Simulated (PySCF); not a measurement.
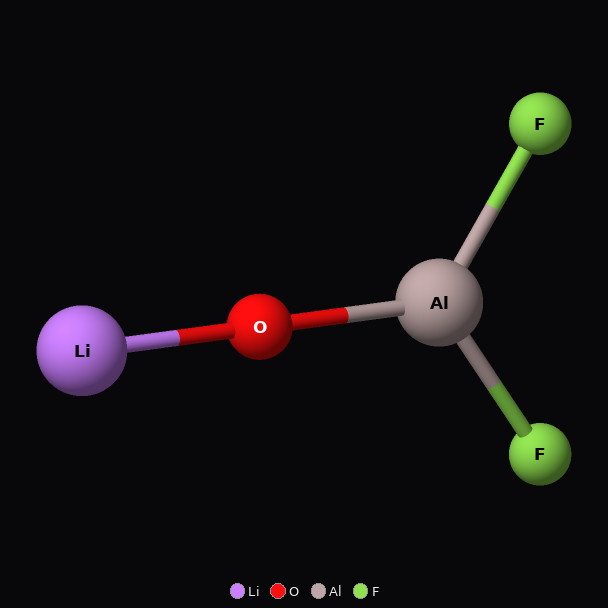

Computed geometry: PBE0-D4/def2-TZVP optimisation. No frequency run is at hand to confirm it as a minimum. Properties computed with RHF-CCSD(T), frozen core/def2-TZVPP, density fitting (PySCF 2.14.0).

### Estimate the T1 diagnostic.

0.013.

Cost: the CCSD(T)/def2-TZVPP run behind this (5 atoms in its input) took 2.3 min of wall time on 2 threads of AMD EPYC 7B13. The host was shared with other jobs, which can slow a run.
